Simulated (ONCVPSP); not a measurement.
**An ONCV potential for Cu, from input to tests**

Do these settings give a usable potential? It is generated, then checked for transferability, scattering, ghosts and hardness.

Method: ONCVPSP 4.0.1.1 (patched build), PBE, scalar-relativistic.

### 1 Settings

The settings as typed:

```json
{
 "element": "copper (Cu, Z = 29)",
 "type": "optimised norm-conserving Vanderbilt (ONCV)",
 "frozen core": "[Ne]",
 "valence charge": "19",
 "reference configuration": "3s2 3p6 3d10 4s0.75 4p0.25",
 "partial waves": "3s+4s: rc 1.40 bohr, ncon 4, nbas 8, qcut 8.7 1/bohr, 2 projectors; 3p+4p: rc 1.45 bohr, ncon 3, nbas 8, qcut 10.4 1/bohr, 2 projectors; 3d: rc 1.50 bohr, ncon 3, nbas 7, qcut 8.6 1/bohr, 2 projectors, debl 1.2 Ha",
 "local potential": "polynomial inside 1.15 bohr (lpopt 4, dvloc0 1 Ha)",
 "core correction": "Teter function, fcfact 4.25, rcfact 1.55"
}
```

The nodes and maxima of the atom's own shells, from an earlier all-electron run, set the scale for the radii.

All-electron outer shells of the reference configuration (PBE, scalar-relativistic, ld1.x):

| shell | level (eV) | outermost node (bohr) | outermost maximum (bohr) |
| --- | --- | --- | --- |
| 2s | -1063.03 | 0.07 | 0.20 |
| 2p | -917.54 | – | 0.16 |
| 3s | -115.30 | 0.29 | 0.61 |
| 3p | -72.75 | 0.26 | 0.62 |
| 3d | -5.64 | – | 0.60 |
| 4s | -5.04 | 0.89 | 2.24 |
| 4p | -1.02 | 0.97 | 3.56 |

### 2 The generation run

File Cu.dat:

```
# ATOM AND REFERENCE CONFIGURATION
# atsym  z   nc   nv     iexc    psfile
  Cu 29.00    3    5        4      upf
#
#   n    l    f
    1    0    2.00
    2    0    2.00
    2    1    6.00
    3    0    2.00
    3    1    6.00
    3    2   10.00
    4    0    0.75
    4    1    0.25
#
# PSEUDOPOTENTIAL AND OPTIMIZATION
# lmax
    2
#
#   l,   rc,      ep,       ncon, nbas, qcut
    0    1.40    0.00    4    8    8.70
    1    1.45    0.00    3    8   10.40
    2    1.50    0.00    3    7    8.60
#
# LOCAL POTENTIAL
# lloc, lpopt,  rc(5),   dvloc0
    4    4    1.15    1.00
#
# VANDERBILT-KLEINMAN-BYLANDER PROJECTORs
# l, nproj, debl
    0    2    0.30
    1    2    2.00
    2    2    1.20
#
# MODEL CORE CHARGE
# icmod, fcfact, rcfact
    3    4.25    1.55
#
# LOG DERIVATIVE ANALYSIS
# epsh1, epsh2, depsh
   -6.00    5.00    0.04
#
# OUTPUT GRID
# rlmax, drl
    6.00    0.01
#
# TEST CONFIGURATIONS
# ncnf
    4
# nvcnf
#   n    l    f
    5
    3    0    2.00
    3    1    6.00
    3    2   10.00
    4    0    1.00
    4    1    0.00
#
    5
    3    0    2.00
    3    1    6.00
    3    2   10.00
    4    0    0.00
    4    1    0.00
#
    5
    3    0    2.00
    3    1    6.00
    3    2    9.00
    4    0    0.00
    4    1    0.00
#
    5
    3    0    2.00
    3    1    6.00
    3    2    7.00
    4    0    0.00
    4    1    0.00
#
```

Started as:

```bash
oncvpsp.x < Cu.dat > Cu.out
```

Output in Cu.out (without the consistency checks and plot data):

```text
ONCVPSP  (Optimized Norm-Conservinng Vanderbilt PSeudopotential)
scalar-relativistic version 4.0.1.1, modified

#   n    l    f        energy (Ha)
    1    0    2.00    -3.2529656E+02
    2    0    2.00    -3.9065817E+01
    2    1    6.00    -3.3718988E+01
    3    0    2.00    -4.2373485E+00
    3    1    6.00    -2.6734696E+00
    3    2   10.00    -2.0720347E-01
    4    0    0.75    -1.8521822E-01
    4    1    0.25    -3.7557355E-02

Reference configufation results
  iterations    46
  all-electron total energy (Ha)   -1.65481287D+03

Begin loop to  construct optimized pseudo wave functions
and semi-local pseudopoentials for all angular momenta

Calculating optimized projector #   1

 for l=   0

    Fraction of norm inside rc  0.981149
    Optimizing pswf for qcut=   8.69 a_B^-1,  ecut=  37.79 Ha
    Residual kinetic energy error=  5.89D-07 Ha

    Energy error per electron        Cutoff
         Ha          eV             Ha
         0.01000     0.27211       13.11
         0.00100     0.02721       16.67
         0.00010     0.00272       19.92
         0.00001     0.00027       30.10

Calculating optimized projector #   2

 for l=   0

    Fraction of norm inside rc  0.058652
    Optimizing pswf for qcut=   8.69 a_B^-1,  ecut=  37.79 Ha
    Residual kinetic energy error=  2.51D-06 Ha

    Energy error per electron        Cutoff
         Ha          eV             Ha
         0.01000     0.27211        8.79
         0.00100     0.02721       12.72
         0.00010     0.00272       25.53
         0.00001     0.00027       33.66

Calculating optimized projector #   1

 for l=   1

    Fraction of norm inside rc  0.970071
    Optimizing pswf for qcut=  10.41 a_B^-1,  ecut=  54.13 Ha
    Residual kinetic energy error=  1.27D-07 Ha

    Energy error per electron        Cutoff
         Ha          eV             Ha
         0.01000     0.27211       29.80
         0.00100     0.02721       36.60
         0.00010     0.00272       42.37
         0.00001     0.00027       46.76

Calculating optimized projector #   2

 for l=   1

    Fraction of norm inside rc  0.012722
    Optimizing pswf for qcut=  10.41 a_B^-1,  ecut=  54.13 Ha
    Residual kinetic energy error=  1.18D-08 Ha

    Energy error per electron        Cutoff
         Ha          eV             Ha
         0.01000     0.27211       15.67
         0.00100     0.02721       25.50
         0.00010     0.00272       33.70
         0.00001     0.00027       40.75

   Wellstate for l =  2  n =  4
     eigenvalue =   0.9928
     asymptotic potential =   1.4928
     half-point radius =  2.9882

Calculating optimized projector #   1

 for l=   2

    Fraction of norm inside rc  0.818596
    Optimizing pswf for qcut=   8.59 a_B^-1,  ecut=  36.91 Ha
    Residual kinetic energy error=  2.96D-04 Ha

    Energy error per electron        Cutoff
         Ha          eV             Ha
         0.01000     0.27211       29.50
         0.00100     0.02721       34.24
         0.00010     0.00272       79.30

Calculating optimized projector #   2

 for l=   2

    Fraction of norm inside rc  0.124549
    Optimizing pswf for qcut=   8.59 a_B^-1,  ecut=  36.91 Ha
    Residual kinetic energy error=  4.54D-04 Ha

    Energy error per electron        Cutoff
         Ha          eV             Ha
         0.01000     0.27211       29.46
         0.00100     0.02721       35.07
         0.00010     0.00272       54.23
         0.00001     0.00027      108.46

Construct Vanderbilt / Kleinmman-Bylander projectors

B matrix Hermiticity error, ll=   0
   1   2    4.2398E-04

  Orthonormal projector coefficients  2.0013E+00 -1.8983E+00

B matrix Hermiticity error, ll=   1
   1   2    1.2667E-04

  Orthonormal projector coefficients -5.9984E+00 -1.2421E+00

B matrix Hermiticity error, ll=   2
   1   2    1.5382E-04

  Orthonormal projector coefficients -8.7329E+00 -2.9226E+00

Model core correction analysis
  based on d2Exc/dn_idn_j

d2excae - all-electron derivatives

   -4.335279D-02   -4.011277D-02   -2.763008D-02   -1.605788D-03
   -3.937787D-04
   -4.011295D-02   -3.845535D-02   -2.730910D-02   -1.950429D-03
   -4.525558D-04
   -2.763044D-02   -2.730932D-02   -2.472869D-02   -7.496440D-03
   -2.573853D-03
   -1.605614D-03   -1.950019D-03   -7.494574D-03   -3.541053D-02
   -2.397193D-02
   -3.937754D-04   -4.525201D-04   -2.572810D-03   -2.394248D-02
   -3.594274D-02

d2excps - pseudofunction derivatives with no core correction

   -6.333801D-02   -4.384852D-02   -2.323761D-02   -2.826335D-03
   -5.314898D-04
   -4.385064D-02   -4.106378D-02   -2.616954D-02   -2.160815D-03
   -5.234868D-04
   -2.323746D-02   -2.616971D-02   -2.555126D-02   -7.144809D-03
   -2.509968D-03
   -2.827528D-03   -2.160435D-03   -7.142942D-03   -3.537647D-02
   -2.396267D-02
   -5.315359D-04   -5.234568D-04   -2.508940D-03   -2.393320D-02
   -3.593997D-02

rms 2nd derivative error    4.378956E-03

rmatch, rhocmatch    0.3738   52.4117

Teter function model core charge with specified parameters

d2excps - pseudofunction derivatives with core correction

   -4.175968D-02   -3.681880D-02   -2.203043D-02   -1.752968D-03
   -4.216196D-04
   -3.681880D-02   -3.704935D-02   -2.544675D-02   -1.833800D-03
   -4.610926D-04
   -2.203046D-02   -2.544684D-02   -2.562271D-02   -7.081233D-03
   -2.495835D-03
   -1.752799D-03   -1.833397D-03   -7.079367D-03   -3.532294D-02
   -2.395765D-02
   -4.216160D-04   -4.610588D-04   -2.494807D-03   -2.392818D-02
   -3.593904D-02

rms 2nd derivative error    1.970848E-03

Pseudoatom total energy -186.497436

Diagnostic tests using Vanderbilt-Kleinman-Bylander pseudopotentials
  1 or more projectors used as specified by nproj input data

   l    rcore       rmatch      e in        delta e   norm test  slope test

   0   1.4020244   1.4445929  -4.2373485   0.0000074   1.0002832   1.0002522
   0   1.4020244   1.4445929  -0.1852182   0.0000026   1.0000248   1.0000186

   1   1.4532604   1.4973846  -2.6734696  -0.0000060   1.0002227   1.0002122
   1   1.4532604   1.4973846  -0.0375574   0.0000013   1.0000395   1.0000371

   2   1.5063689   1.5521055  -0.2072035  -0.0000935   1.0000393   0.9999026
   2   1.5063689   1.5521055   0.9927965  -0.0000218   1.0003395   1.0003395

 Testing for bound ghosts
   n   l    E NL Schr. Eq   E Basis Diag.   E Cutoff

   1   0       -4.237341       -4.237341    134.80
   2   0       -0.185216       -0.088219    134.80

   2   1       -2.673476       -2.673468    144.27
   3   1       -0.037556        0.164133    144.27

   3   2       -0.207297       -0.204646    113.88

 Testing for highly-localized positive-energy ghosts
       l    <radius>/rc     E Basis Diag.   E Cutoff

Test configuration 0

   n   l     f        eae           eps        diff
   1   0  2.0000 -325.29655618
   2   0  2.0000  -39.06581687
   2   1  6.0000  -33.71898781
   3   0  2.0000   -4.23734846   -4.23734102    7.44D-06
   3   1  6.0000   -2.67346961   -2.67347563   -6.02D-06
   3   2 10.0000   -0.20720347   -0.20729693   -9.35D-05
   4   0  0.7500   -0.18521822   -0.18521566    2.56D-06
   4   1  0.2500   -0.03755736   -0.03755602    1.33D-06

    Total energies and differences
      AE_ref= -1.65481287D+03  AE_tst= -1.65481287D+03  dif=  0.00D+00
      PS_ref= -1.86497436D+02  PS_tst= -1.86497436D+02  dif=  2.00D-09
      PSP excitation error= -2.00D-09

Test configuration 1

   n   l     f        eae           eps        diff
   1   0  2.0000 -325.27451999
   2   0  2.0000  -39.04522397
   2   1  6.0000  -33.69828223
   3   0  2.0000   -4.21529237   -4.21511151    1.81D-04
   3   1  6.0000   -2.65123870   -2.65125450   -1.58D-05
   3   2 10.0000   -0.18516466   -0.18513515    2.95D-05
   4   0  1.0000   -0.16941097   -0.16948407   -7.31D-05

    Total energies and differences
      AE_ref= -1.65481287D+03  AE_tst= -1.65484922D+03  dif= -3.64D-02
      PS_ref= -1.86497436D+02  PS_tst= -1.86533776D+02  dif= -3.63D-02
      PSP excitation error= -1.10D-05

Test configuration 2

   n   l     f        eae           eps        diff
   1   0  2.0000 -325.59186900
   2   0  2.0000  -39.35290449
   2   1  6.0000  -34.00678728
   3   0  2.0000   -4.53200588   -4.53275551   -7.50D-04
   3   1  6.0000   -2.96913099   -2.96909607    3.49D-05
   3   2 10.0000   -0.50194273   -0.50281786   -8.75D-04

    Total energies and differences
      AE_ref= -1.65481287D+03  AE_tst= -1.65454971D+03  dif=  2.63D-01
      PS_ref= -1.86497436D+02  PS_tst= -1.86234511D+02  dif=  2.63D-01
      PSP excitation error=  2.37D-04

Test configuration 3

psatom: WARNING lschvkbb convergence error n,l,iter=   3   1   3
ea(ii),et,emin,emax -3.755602E-02 -4.131162E-02 -4.131162E-02 -4.131162E-02
run_config: WARNING for fully non-local PS atom, stg. 1
 WARNING no output for configuration 4

Test configuration 4

psatom: WARNING lschvkbb convergence error n,l,iter=   3   2   3
ea(ii),et,emin,emax -2.072969E-01 -2.280266E-01 -2.280266E-01 -2.280266E-01
run_config: WARNING for fully non-local PS atom, stg. 1
 WARNING no output for configuration 5
```

It took 5.2 s on 1 thread of Neoverse-N1, shared host.

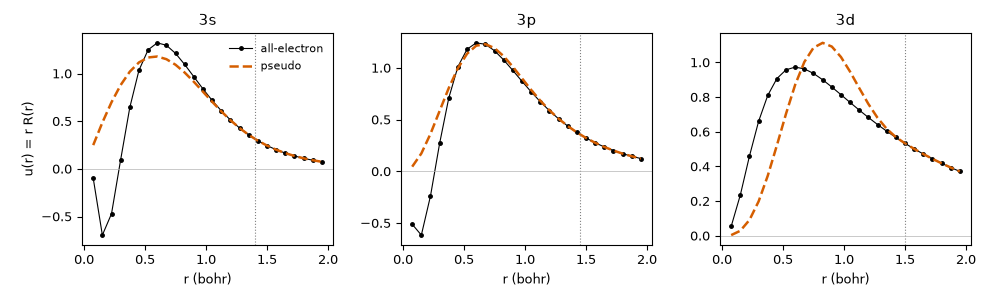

Bound waves of the atom and their pseudo partners (3s, 3p, 3d), with the matching radii dotted. The curves join 26 sampled radii, too few to resolve the innermost nodes.

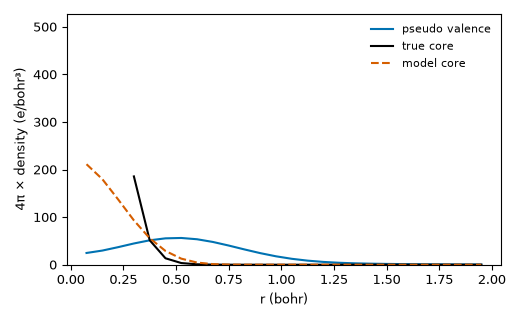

Valence density, true core and model core. The true core is left out near the nucleus, where the program caps it.

### 3 The configuration tests of the same run

2 tests gave no usable energy difference (3s2 3p6 3d9 4s0 4p0; 3s2 3p6 3d7 4s0 4p0).

Energies count from the reference configuration 3s2 3p6 3d10 4s0.75 4p0.25; the error is all-electron less pseudo.

| valence configuration | charge | ΔE all-electron (eV) | error AE − PS (meV) |
| --- | --- | --- | --- |
| 3s2 3p6 3d10 4s1 4p0 | 0 | -0.989 | -0.3 |
| 3s2 3p6 3d10 4s0 4p0 | +1 | 7.161 | +6.4 |

### 4 Does it scatter like the atom?

Taken from the files of the generation run. The phase is arctan(r·R′/R) of the radial function R, unwrapped, with energies in Ha. A pole is an energy at which the radial function vanishes at the test radius. The pseudo phase is shifted by a multiple of π to meet the all-electron one at the reference energy. Levels narrower than the energy grid can be missing from the poles. The last column is the largest difference on the grid between −0.5 and +0.5 Ha.

| channel | radius (bohr) | reference (Ha) | poles AE | poles PS | window around the reference with phases within 0.05 rad (Ha) | largest difference near zero (rad) |
| --- | --- | --- | --- | --- | --- | --- |
| s | 1.42 | -0.19 | -4.00 | -4.00 | the whole range | 0.000 |
| p | 1.47 | -0.04 | -2.40 | -2.40 | the whole range | 0.000 |
| d | 1.52 | -0.21 | 0.25 | 0.25 | the whole range | 0.000 |

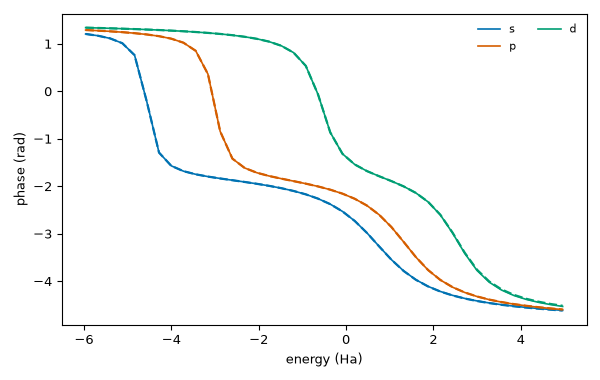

All-electron (solid) and pseudo (dashed) phases against energy.

### 5 Plane-wave cutoff and ghosts

From the same output: the cutoffs (Ha) at which the residual kinetic energy of the hardest occupied pseudo-wave falls to 1 and 0.1 mHa per electron are 37 Ha and 79 Ha.

The program's own ghost test: no bound ghost flagged; no localised positive-energy state flagged.

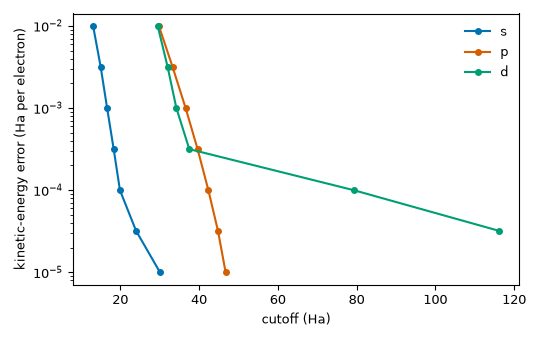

Convergence profile of the first projector's wave in each channel.

### 6 Results

```
                                                quantity                                                  value
  cutoffs for 1 and 0.1 mHa per electron, occupied waves                                        37 Ha and 79 Ha
                                            bound ghosts                                             none found
                                          GHOST(+) flags                                     none at low energy
                            largest test error (AE − PS)  +6.4 meV, for 3s2 3p6 3d10 4s0 4p0 (2 tests unsolved)
largest phase difference near zero energy, channels read                                              0.000 rad
 rms error of d²Exc/dn², without and with the model core                                      4.38 and 1.97 mHa
```

What this shows: The worst unpolarised test, 3s2 3p6 3d10 4s0 4p0, is off by 6.4 meV on 7.2 eV; by total energies transferability rates as good where solved. Of the tests 2 gave no usable energy difference, which is a warning in itself. It counts as hard, with 37 Ha needed at the looser tolerance. It is free of bound ghosts as far as tested. Near zero energy the phases of the channels with partial waves agree within 0.001 rad. These are tests on the free atom; a crystal test is still owed.
